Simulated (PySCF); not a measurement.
# C$_{5}$H$_{8}$O$_{2}$Si (SMILES [SiH3]OC1=CCC=CO1): what the fields show

```csv
atom,x (Å),y (Å),z (Å)
Si,2.9641,-0.3012,-0.0861
O,1.7170,0.7275,0.2094
C,0.4269,0.4070,0.1302
C,-0.5599,1.2600,0.3751
C,-2.0084,0.8674,0.2798
C,-2.1124,-0.5750,-0.1206
C,-1.0485,-1.3284,-0.3397
O,0.2476,-0.9047,-0.2327
H,2.9209,-0.7865,-1.4638
H,4.0464,0.6372,0.1667
H,2.9398,-1.4285,0.8435
H,-0.3175,2.2711,0.6537
H,-2.5279,1.5003,-0.4519
H,-2.5113,1.0287,1.2426
H,-3.0972,-0.9983,-0.2296
H,-1.0873,-2.3677,-0.6290
```

Geometry: GFN2-xTB.

Method: PySCF, PBE0/pcSseg-1, SCF density, gas phase, non-relativistic.

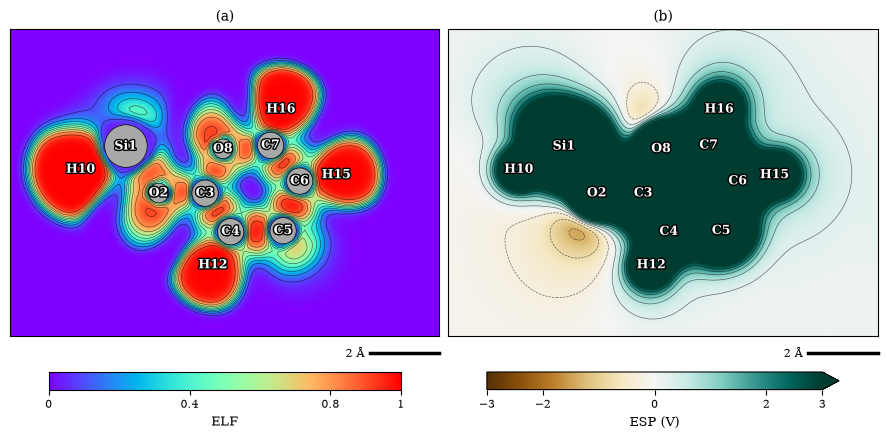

Figure 1. (a) electron localisation function; (b) molecular electrostatic potential on the plane of atoms O2, C3 and C4. Grey discs cover the atomic cores in the ELF map.

> Describe what can be read from this map.

- The plane passes through Si, O, C and H nuclei.
- C–C (1.32 Å): the ELF peaks at about 0.90 between the atoms: a multiple bond.
- C–O (1.33 Å): the ELF peaks at about 0.90 between the atoms (a shared but strongly polarised pair).
- Si–O (1.64 Å): the ELF peaks at about 0.85 between the atoms (a polar covalent bond).
- C–H (1.08 Å): the ELF climbs to about 1 towards the hydrogen, as it does in any bond to H; a covalent bond by its length.
- C–O (1.37 Å): the ELF peaks at about 0.90 between the atoms (a polar covalent bond).
- The ELF also peaks beside O2 and O8, away from the bonds: lone-pair regions.
- In this plane, outside the dense part of the molecule, the potential is most negative (−1.5 V) near O2.

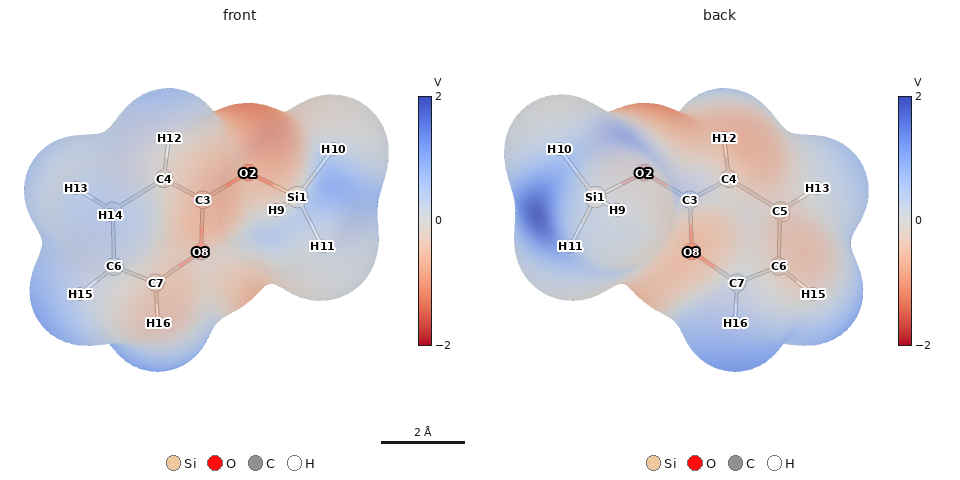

Figure 2. The molecular electrostatic potential painted on the density surface at 0.002 e/bohr³, seen from the front and from behind; the colour scale runs from red (negative) to blue (positive).

> Where is the surface potential most negative and most positive?

The most negative region (about −1.1 V, or −25 kcal/mol for a unit charge) lies over O2, the most positive (about +1.7 V, or +39 kcal/mol for a unit charge) over Si1. O2 is a likely acceptor of a hydrogen bond.

Run time: the PBE0/pcSseg-1 NMR shielding run behind this (16 atoms in its input) took 54 s on one thread of Arm Neoverse N1, with a peak memory of 0.83 GiB. The host was shared, so the time is rough.
